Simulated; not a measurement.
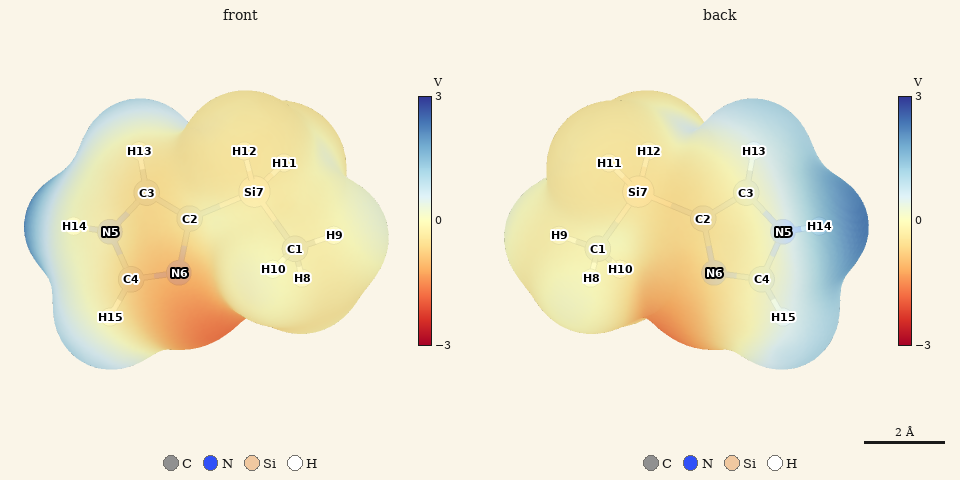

The picture shows: C₄H₈N₂Si (SMILES C[SiH2]c1c[nH]cn1). The electrostatic potential painted on the density surface at 0.001 e/bohr³, seen from the front and from behind; the colour scale runs from red (negative) to blue (positive).

Geometry: PBE-D3(BJ)/def2-SVP.

The calculation used isolated molecule in a Gaussian basis; Kohn-Sham density functional theory, functional PBE0.

| atom | x (Å) | y (Å) | z (Å) |
| --- | --- | --- | --- |
| C | 1.8378 | 0.1282 | 0.5409 |
| C | -0.8925 | -1.1722 | 0.0977 |
| C | -2.2457 | -1.5033 | 0.0658 |
| C | -1.0517 | -3.0306 | -1.0110 |
| N | -2.3286 | -2.6839 | -0.6408 |
| N | -0.1676 | -2.1471 | -0.5851 |
| Si | -0.0078 | 0.2953 | 0.8783 |
| H | 2.0181 | 0.0971 | -0.5519 |
| H | 2.4130 | 0.9683 | 0.9780 |
| H | 2.2118 | -0.8247 | 0.9650 |
| H | -0.5456 | 1.5874 | 0.3110 |
| H | -0.2834 | 0.3387 | 2.3624 |
| H | -3.1343 | -1.0110 | 0.4758 |
| H | -3.1836 | -3.2019 | -0.8485 |
| H | -0.8363 | -3.9390 | -1.5896 |

Question: Describe the electrostatic potential map.

Answer: The most negative region (about −1.7 V) lies over N6, the most positive (about +2.3 V) over H14. N6 is a likely acceptor of a hydrogen bond.

Timing: the run behind this (15 atoms in its input) needed 5.1 s of wall time on 4 threads of Arm Neoverse V1. Launch command: `dft run input.yaml --threads 4 --pin off --max-ram 7830MiB --events-out events.jsonl --progress --plain --runs-dir runs`. The host was shared, and the program was a development build.
